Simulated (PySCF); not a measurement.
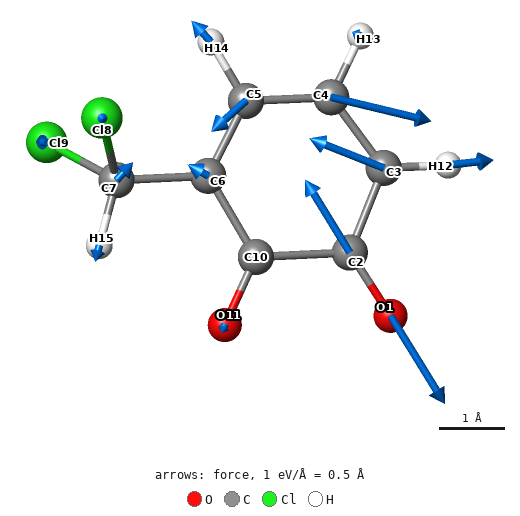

Starting geometry of C$_{7}$H$_{4}$Cl$_{2}$O$_{2}$ with the computed forces as blue arrows. Style: ball-and-stick. Shown at a tilt.

The start comes from GFN2-xTB. Its atoms were then displaced at random by about 0.01 Å.

These are results of PySCF, PBE0-D3(BJ)/def2-SVP geometry optimisation, gas phase, not measurements. 

> Is this structure relaxed? If not, where do the atoms go?

It isn't relaxed: the largest force vector, on C4, is 3.36 eV/Å. The final displacements have little in common with the starting forces (cosine between the two patterns 0.03). The largest move after the best rigid fit is that of Cl9, 0.78 Å. Largest moves by element: Cl 0.78 Å, H 0.48 Å, O 0.27 Å, C 0.20 Å. Among the contacts that change: C4–C5 1.400 → 1.456 Å, C3–H12 1.053 → 1.092 Å, O1–C2 1.175 → 1.207 Å, C7–Cl9 1.762 → 1.789 Å. Bond angles that change, for instance: C3–C4–H13 115.6° → 120.0°, C5–C4–H13 120.6° → 117.4°, C5–C6–C7 122.2° → 124.7°. Among other motions, torsion angles change about C6–C7 by about 30°. Over 16 geometry steps the energy falls by 21.1 kJ/mol. Cost: 5.7 min on 1 thread of Arm Neoverse V1, with other jobs on the host.
